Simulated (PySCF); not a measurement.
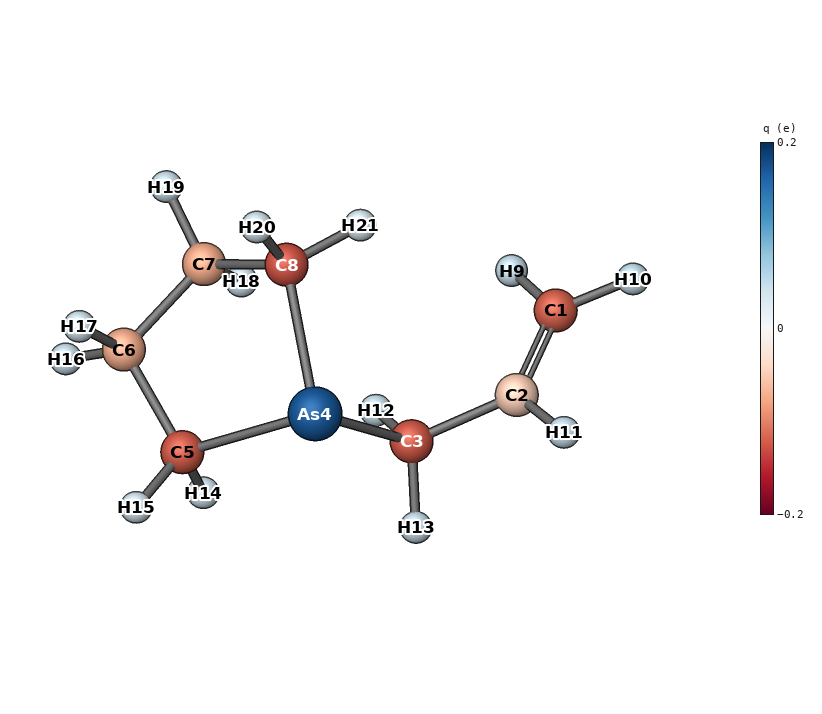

Atoms are coloured by their Hirshfeld charges. Computed geometry: PBE0-D3(BJ)/def2-SVP optimisation. No frequency run is at hand to confirm it as a minimum. Method: PBE0/pcSseg-1 in dimethylsulfoxide (IEF-PCM) (PySCF 2.14.0).

List the Hirshfeld charges.

```json
{"atom": "C1", "value (e)": "−0.12"}
{"atom": "C2", "value (e)": "−0.05"}
{"atom": "C3", "value (e)": "−0.12"}
{"atom": "As4", "value (e)": "0.17"}
{"atom": "C5", "value (e)": "−0.12"}
{"atom": "C6", "value (e)": "−0.07"}
{"atom": "C7", "value (e)": "−0.07"}
{"atom": "C8", "value (e)": "−0.12"}
{"atom": "H9", "value (e)": "0.04"}
{"atom": "H10", "value (e)": "0.05"}
{"atom": "H11", "value (e)": "0.04"}
{"atom": "H12", "value (e)": "0.04"}
{"atom": "H13", "value (e)": "0.04"}
{"atom": "H14", "value (e)": "0.04"}
{"atom": "H15", "value (e)": "0.03"}
{"atom": "H16", "value (e)": "0.04"}
{"atom": "H17", "value (e)": "0.04"}
{"atom": "H18", "value (e)": "0.04"}
{"atom": "H19", "value (e)": "0.04"}
{"atom": "H20", "value (e)": "0.03"}
{"atom": "H21", "value (e)": "0.03"}
```

Cost: the PBE0/pcSseg-1 NMR shielding run behind this (21 atoms in its input) took 2.1 min of wall time on one thread (processor not recorded).
